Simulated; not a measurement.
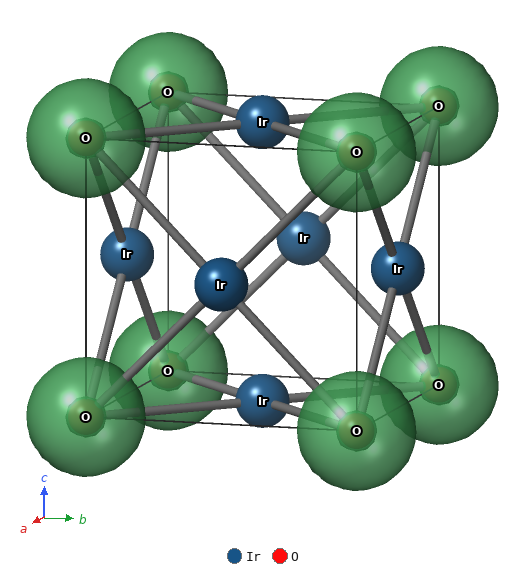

Figure 1: Ir3O. Isosurface of the electron localisation function at 0.65 (green), seen slightly off an axis. Core shells and regions of very low density are left out. Sticks mark near contacts.

Space group Pm-3m; started from the Cu3Au (L1_2)_221 prototype, which need not be the ambient phase; spin-polarised.

Computed with DFT PBE, scalar-relativistic, plane waves, PAW.

In a PAW calculation such maps are meaningful between the atoms, not at the nuclei.

```yaml
crystal:
  lattice:
    - [3.81657, 0.00000, 0.00000]
    - [0.00000, 3.81657, 0.00000]
    - [0.00000, 0.00000, 3.81657]
  atoms:
    - { symbol: Ir, position: [0.00000, 0.50000, 0.50000] }
    - { symbol: Ir, position: [0.50000, 0.00000, 0.50000] }
    - { symbol: Ir, position: [0.50000, 0.50000, 0.00000] }
    - { symbol: O, position: [0.00000, 0.00000, 0.00000] }
```

### Describe the localisation domains.

The surface consists of one region wrapped around O (its valence shell), counted in one cell of 4 atoms. Any copies at cell faces, edges or corners count once.

Values along some short contacts:
Ir–O (2.70 Å): the ELF is about 0.15 at the midpoint (no shared electron pair shows on this line).

### Which magnetic arrangement did the calculation end in?

Parallel moments (a ferromagnetic arrangement) in this solution; site moments Ir: +0.7 μB (×3); O: +0.9 μB in one cell of 4 atoms.

Timing: the PBE cell relaxation behind this (4 atoms in its input) needed 68 s on one thread of Intel Xeon 6975P-C (Granite Rapids), with a peak memory of 0.67 GiB. Command: `dft run input.yaml --threads 1 --pin off --max-ram 2560MiB --backend cpu --events-out ev --progress --plain --runs-dir out`. The host was shared, and the program was a development build.
